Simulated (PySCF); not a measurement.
Geometry relaxation of CH$_{10}$ClNP$_{2}$Si$_{3}$ (part 1 of 2)

CH$_{10}$ClNP$_{2}$Si$_{3}$, computed with PBE0-D3(BJ)/def2-SVP geometry optimisation, gas phase (PySCF 2.14.0).

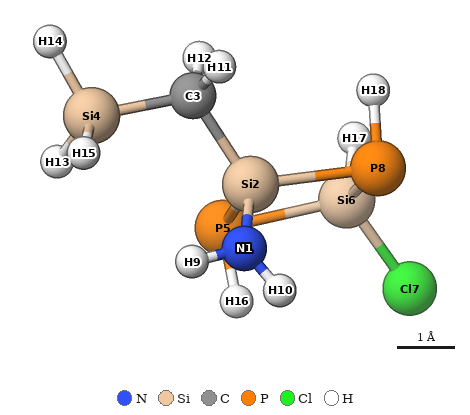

Fig. 1: The input geometry (ball-and-stick view, seen at a tilt; atoms are numbered from 1 in the order of the input).

### The input
```
{"job": {"xc": "PBE0", "basis": "def2-SVP", "d3": "d3bj", "grid": 1, "shake": 0.01, "kind": "geom"}, "charge": 0, "multiplicity": 1}
N      0.141190    -2.110470    -0.370270
Si     0.224840    -0.390890    -0.100520
C     -1.492630     0.312920     0.343970
Si    -2.775840    -0.018810    -0.955270
P      1.183270     0.907170    -1.747910
Si     2.694510     1.294420    -0.093010
Cl     4.604100     0.812580    -0.584040
P      1.886460    -0.125660     1.461380
H     -0.556950    -2.424120    -1.016870
H      0.960200    -2.640960    -0.394380
H     -1.785870    -0.110870     1.315760
H     -1.374630     1.391660     0.505240
H     -2.355180     0.386870    -2.282770
H     -4.025630     0.746040    -0.595640
H     -3.126390    -1.463210    -0.945350
H      1.893790    -0.130300    -2.276210
H      2.662910     2.710060     0.299200
H      1.214340     0.865530     2.186180
```

The first line tells a small driver script what to run in PySCF; the rest is the geometry in Å.

Hardware: 1 CPU thread, shared host.

Launch command:
```bash
OMP_NUM_THREADS=1 python <driver script> task.json out
```

### Log
```
step   0  E = -2108.81820078  max force = 0.037997
step   1  E = -2108.82608532  max force = 0.011660
step   2  E = -2108.82678255  max force = 0.003885
step   3  E = -2108.82689646  max force = 0.001014
step   4  E = -2108.82693045  max force = 0.000975
step   5  E = -2108.82698034  max force = 0.001590
step   6  E = -2108.82705256  max force = 0.001602
step   7  E = -2108.82723282  max force = 0.001600
step   8  E = -2108.82748374  max force = 0.002202
step   9  E = -2108.82771970  max force = 0.002788
step  10  E = -2108.82788402  max force = 0.002376
step  11  E = -2108.82802346  max force = 0.001449
step  12  E = -2108.82809972  max force = 0.000716
step  13  E = -2108.82813806  max force = 0.000822
step  14  E = -2108.82815691  max force = 0.000541
step  15  E = -2108.82816585  max force = 0.000234
optimisation converged
```

### Trajectory as extended XYZ (Å, eV, eV/Å), 16 frames, from step=0 to step=15
```
18
Properties=species:S:1:pos:R:3:forces:R:3 step=0 energy=-57383.86611
N     0.1412   -2.1105   -0.3703   -1.6184   1.9539   0.4255
Si    0.2248   -0.3909   -0.1005    0.1566  -0.1776   0.3288
C    -1.4926    0.3129    0.3440    1.2019  -0.3495   0.1133
Si   -2.7758   -0.0188   -0.9553   -1.0415   0.1069   0.8048
P     1.1833    0.9072   -1.7479   -0.8292   1.2838   0.4169
Si    2.6945    1.2944   -0.0930   -1.0284  -0.2043  -0.0620
Cl    4.6041    0.8126   -0.5840    0.7980  -0.1876  -0.2779
P     1.8865   -0.1257    1.4614    0.1053  -0.4628  -0.1323
H    -0.5569   -2.4241   -1.0169   -0.3363  -0.4492  -0.4251
H     0.9602   -2.6410   -0.3944    1.6184  -1.0697  -0.0828
H    -1.7859   -0.1109    1.3158   -0.1412  -0.1532   0.0112
H    -1.3746    1.3917    0.5052    0.0369   0.2284  -0.1228
H    -2.3552    0.3869   -2.2828    0.3415   0.1884  -0.7567
H    -4.0256    0.7460   -0.5956    0.1235  -0.1222  -0.1411
H    -3.1264   -1.4632   -0.9454    0.0307  -0.2049  -0.1044
H     1.8938   -0.1303   -2.2762    0.8198  -1.2229  -0.5956
H     2.6629    2.7101    0.2992    0.0359   0.3711   0.1822
H     1.2143    0.8655    2.1862   -0.2735   0.4715   0.4180
18
Properties=species:S:1:pos:R:3:forces:R:3 step=1 energy=-57384.08066
N    -0.0564   -2.1241   -0.3392    0.5996  -0.2627   0.0166
Si    0.2626   -0.4445   -0.0960   -0.3274   0.1027  -0.0117
C    -1.3434    0.4034    0.3742    0.0144   0.0865   0.0635
Si   -2.7540    0.1565   -0.8494    0.1489  -0.0112  -0.1724
P     1.1835    0.7792   -1.8311    0.1692  -0.2716  -0.1138
Si    2.6695    1.1930   -0.1709    0.2952  -0.0651  -0.0310
Cl    4.6270    0.7239   -0.7425   -0.2569   0.0346   0.0814
P     1.9246   -0.2092    1.4538   -0.0132   0.0400  -0.0380
H    -0.7491   -2.4375   -1.0132    0.0011   0.0651   0.0111
H     0.7721   -2.7272   -0.3692   -0.4040   0.1374   0.0079
H    -1.6656    0.0240    1.3592    0.0263   0.0007   0.0233
H    -1.1485    1.4858    0.4813   -0.0251  -0.0362  -0.0136
H    -2.3079    0.5709   -2.2183   -0.0441  -0.0001   0.0392
H    -3.9694    0.9419   -0.4822   -0.0012   0.0048   0.0496
H    -3.1150   -1.2944   -0.9094   -0.0337  -0.0010   0.0171
H     1.9487   -0.3394   -2.3450   -0.1500   0.3052   0.2197
H     2.6862    2.6153    0.2830   -0.0429  -0.0266  -0.0570
H     1.2626    0.8163    2.2107    0.0436  -0.1024  -0.0920
18
Properties=species:S:1:pos:R:3:forces:R:3 step=2 energy=-57384.09963
N    -0.0468   -2.1282   -0.3375    0.1998  -0.0270  -0.0124
Si    0.2563   -0.4444   -0.0986   -0.1298   0.0322   0.0062
C    -1.3432    0.4080    0.3739    0.0118   0.0024   0.0427
Si   -2.7484    0.1648   -0.8562    0.0215   0.0007  -0.0604
P     1.1855    0.7756   -1.8294    0.0104  -0.0428  -0.0685
Si    2.6702    1.1878   -0.1728    0.1416  -0.0290   0.0004
Cl    4.6185    0.7138   -0.7392   -0.1226   0.0166   0.0353
P     1.9240   -0.2196    1.4425    0.0355  -0.0320  -0.0296
H    -0.7425   -2.4353   -1.0103   -0.0295   0.0257  -0.0031
H     0.7635   -2.7426   -0.3599   -0.0939   0.0085   0.0193
H    -1.6629    0.0283    1.3600   -0.0009   0.0027  -0.0071
H    -1.1488    1.4892    0.4803    0.0015  -0.0042  -0.0173
H    -2.3163    0.5865   -2.2245   -0.0046   0.0041   0.0148
H    -3.9568    0.9531   -0.4690   -0.0038  -0.0022   0.0185
H    -3.1227   -1.2833   -0.9166   -0.0069   0.0050   0.0066
H     1.9598   -0.3301   -2.3102   -0.0164   0.0380   0.0648
H     2.6775    2.6119    0.2676   -0.0165   0.0040  -0.0104
H     1.2606    0.7985    2.1958    0.0027  -0.0029   0.0000
18
Properties=species:S:1:pos:R:3:forces:R:3 step=3 energy=-57384.10273
N    -0.0449   -2.1276   -0.3387   -0.0014   0.0373  -0.0429
Si    0.2528   -0.4439   -0.1003   -0.0152   0.0026   0.0239
C    -1.3429    0.4118    0.3733    0.0069  -0.0189   0.0130
Si   -2.7463    0.1757   -0.8610   -0.0171   0.0096  -0.0004
P     1.1883    0.7681   -1.8325   -0.0301   0.0399  -0.0357
Si    2.6712    1.1826   -0.1740    0.0217   0.0015   0.0089
Cl    4.6125    0.7076   -0.7388   -0.0107   0.0029   0.0010
P     1.9288   -0.2318    1.4347    0.0142  -0.0217  -0.0146
H    -0.7472   -2.4286   -1.0080   -0.0118   0.0030   0.0106
H     0.7516   -2.7554   -0.3515    0.0171  -0.0262   0.0183
H    -1.6643    0.0317    1.3585   -0.0092   0.0042  -0.0051
H    -1.1460    1.4923    0.4789    0.0082   0.0058  -0.0103
H    -2.3170    0.6055   -2.2262    0.0053   0.0061  -0.0003
H    -3.9516    0.9637   -0.4617   -0.0002  -0.0045   0.0017
H    -3.1268   -1.2705   -0.9257    0.0025   0.0013  -0.0019
H     1.9679   -0.3390   -2.2862    0.0247  -0.0521   0.0090
H     2.6721    2.6084    0.2612   -0.0063   0.0008   0.0056
H     1.2693    0.7833    2.1939    0.0016   0.0085   0.0192
18
Properties=species:S:1:pos:R:3:forces:R:3 step=4 energy=-57384.10365
N    -0.0496   -2.1269   -0.3409   -0.0501   0.0378  -0.0426
Si    0.2513   -0.4446   -0.1014    0.0233  -0.0124   0.0276
C    -1.3413    0.4156    0.3728    0.0016  -0.0140  -0.0029
Si   -2.7448    0.1884   -0.8638   -0.0147   0.0077   0.0160
P     1.1923    0.7581   -1.8375   -0.0158   0.0360  -0.0192
Si    2.6719    1.1775   -0.1755   -0.0288   0.0056   0.0044
Cl    4.6117    0.7072   -0.7396    0.0366  -0.0012  -0.0111
P     1.9337   -0.2433    1.4293   -0.0054  -0.0037  -0.0118
H    -0.7581   -2.4247   -1.0050   -0.0020  -0.0073   0.0130
H     0.7379   -2.7655   -0.3450    0.0300  -0.0175   0.0137
H    -1.6658    0.0357    1.3569   -0.0074   0.0061  -0.0012
H    -1.1400    1.4953    0.4782    0.0069   0.0054  -0.0031
H    -2.3143    0.6259   -2.2259    0.0037   0.0058  -0.0033
H    -3.9486    0.9754   -0.4577   -0.0004  -0.0022  -0.0024
H    -3.1286   -1.2566   -0.9355    0.0046   0.0005  -0.0054
H     1.9734   -0.3569   -2.2703    0.0176  -0.0469   0.0018
H     2.6664    2.6034    0.2594   -0.0043  -0.0021   0.0088
H     1.2799    0.7696    2.1972    0.0045   0.0020   0.0176
18
Properties=species:S:1:pos:R:3:forces:R:3 step=5 energy=-57384.10501
N    -0.0674   -2.1269   -0.3452   -0.0818   0.0174  -0.0235
Si    0.2488   -0.4492   -0.1043    0.0520  -0.0297   0.0222
C    -1.3348    0.4259    0.3709   -0.0051   0.0068  -0.0247
Si   -2.7402    0.2217   -0.8686   -0.0003   0.0013   0.0266
P     1.2039    0.7296   -1.8502    0.0182   0.0044   0.0117
Si    2.6729    1.1631   -0.1798   -0.0720   0.0007  -0.0080
Cl    4.6164    0.7124   -0.7398    0.0773  -0.0014  -0.0179
P     1.9429   -0.2705    1.4175   -0.0294   0.0246  -0.0120
H    -0.7892   -2.4204   -0.9965    0.0089  -0.0168   0.0104
H     0.7023   -2.7865   -0.3309    0.0263   0.0048   0.0034
H    -1.6664    0.0478    1.3531   -0.0006   0.0075   0.0057
H    -1.1211    1.5034    0.4770    0.0027   0.0018   0.0085
H    -2.3068    0.6764   -2.2239   -0.0020   0.0051  -0.0043
H    -3.9403    1.0071   -0.4490   -0.0006   0.0020  -0.0047
H    -3.1311   -1.2205   -0.9588    0.0051   0.0003  -0.0086
H     1.9848   -0.4046   -2.2385   -0.0033  -0.0125  -0.0034
H     2.6498    2.5884    0.2574   -0.0035  -0.0055   0.0084
H     1.3027    0.7367    2.2054    0.0081  -0.0108   0.0101
18
Properties=species:S:1:pos:R:3:forces:R:3 step=6 energy=-57384.10698
N    -0.0981   -2.1305   -0.3485   -0.0824  -0.0086   0.0086
Si    0.2460   -0.4595   -0.1093    0.0515  -0.0386   0.0058
C    -1.3224    0.4421    0.3670   -0.0065   0.0300  -0.0377
Si   -2.7319    0.2699   -0.8731    0.0128  -0.0054   0.0246
P     1.2224    0.6852   -1.8677    0.0408  -0.0285   0.0434
Si    2.6735    1.1405   -0.1864   -0.0701  -0.0106  -0.0190
Cl    4.6283    0.7251   -0.7356    0.0766   0.0043  -0.0120
P     1.9520   -0.3079    1.4019   -0.0388   0.0434  -0.0138
H    -0.8353   -2.4195   -0.9835    0.0126  -0.0177   0.0026
H     0.6508   -2.8127   -0.3129    0.0153   0.0219  -0.0077
H    -1.6624    0.0684    1.3479    0.0061   0.0060   0.0098
H    -1.0896    1.5157    0.4747   -0.0007  -0.0027   0.0157
H    -2.2965    0.7459   -2.2205   -0.0064   0.0044  -0.0031
H    -3.9257    1.0555   -0.4364   -0.0008   0.0050  -0.0040
H    -3.1338   -1.1676   -0.9882    0.0038   0.0008  -0.0087
H     1.9998   -0.4711   -2.2027   -0.0184   0.0222  -0.0114
H     2.6220    2.5641    0.2545   -0.0045  -0.0065   0.0035
H     1.3282    0.6904    2.2144    0.0091  -0.0195   0.0035
18
Properties=species:S:1:pos:R:3:forces:R:3 step=7 energy=-57384.11188
N    -0.1604   -2.1412   -0.3491   -0.0602  -0.0409   0.0615
Si    0.2409   -0.4836   -0.1192    0.0278  -0.0446  -0.0264
C    -1.2946    0.4733    0.3575   -0.0012   0.0552  -0.0422
Si   -2.7123    0.3591   -0.8798    0.0228  -0.0126   0.0108
P     1.2568    0.5979   -1.8974    0.0478  -0.0584   0.0823
Si    2.6718    1.0963   -0.1984   -0.0220  -0.0270  -0.0264
Cl    4.6514    0.7568   -0.7200    0.0322   0.0166   0.0075
P     1.9637   -0.3759    1.3743   -0.0346   0.0566  -0.0176
H    -0.9218   -2.4216   -0.9578    0.0105  -0.0101  -0.0118
H     0.5544   -2.8570   -0.2811    0.0000   0.0344  -0.0238
H    -1.6474    0.1102    1.3379    0.0121   0.0008   0.0106
H    -1.0245    1.5381    0.4682   -0.0027  -0.0078   0.0181
H    -2.2755    0.8690   -2.2141   -0.0088   0.0029  -0.0005
H    -3.8922    1.1486   -0.4134   -0.0002   0.0061  -0.0015
H    -3.1372   -1.0680   -1.0368    0.0014   0.0017  -0.0062
H     2.0257   -0.5877   -2.1494   -0.0260   0.0568  -0.0258
H     2.5628    2.5154    0.2471   -0.0072  -0.0048  -0.0072
H     1.3658    0.6042    2.2273    0.0082  -0.0251  -0.0013
18
Properties=species:S:1:pos:R:3:forces:R:3 step=8 energy=-57384.11871
N    -0.2367   -2.1589   -0.3423   -0.0196  -0.0540   0.1132
Si    0.2350   -0.5186   -0.1308   -0.0060  -0.0461  -0.0565
C    -1.2563    0.5078    0.3435    0.0093   0.0632  -0.0273
Si   -2.6816    0.4596   -0.8882    0.0216  -0.0127  -0.0106
P     1.2933    0.4931   -1.9261    0.0267  -0.0585   0.0866
Si    2.6622    1.0467   -0.2101    0.0549  -0.0331  -0.0162
Cl    4.6707    0.8128   -0.6912   -0.0433   0.0182   0.0260
P     1.9725   -0.4527    1.3448   -0.0154   0.0519  -0.0224
H    -1.0215   -2.4265   -0.9253    0.0062   0.0042  -0.0252
H     0.4432   -2.9048   -0.2457   -0.0126   0.0331  -0.0387
H    -1.6215    0.1601    1.3251    0.0115  -0.0052   0.0054
H    -0.9404    1.5599    0.4570   -0.0009  -0.0105   0.0118
H    -2.2417    1.0015   -2.2089   -0.0063   0.0000   0.0020
H    -3.8427    1.2587   -0.3918    0.0008   0.0036   0.0007
H    -3.1372   -0.9527   -1.0881   -0.0007   0.0015  -0.0022
H     2.0550   -0.7120   -2.1030   -0.0192   0.0678  -0.0306
H     2.4770    2.4577    0.2362   -0.0125   0.0000  -0.0177
H     1.3983    0.5022    2.2405    0.0055  -0.0236   0.0016
```

Run time: the PBE0-D3(BJ)/def2-SVP geometry optimisation behind this (18 atoms in its input) needed 10 min of wall time on one thread of Arm Neoverse N1, with a peak memory of 0.95 GiB. The machine was shared with other jobs, which can slow a run.
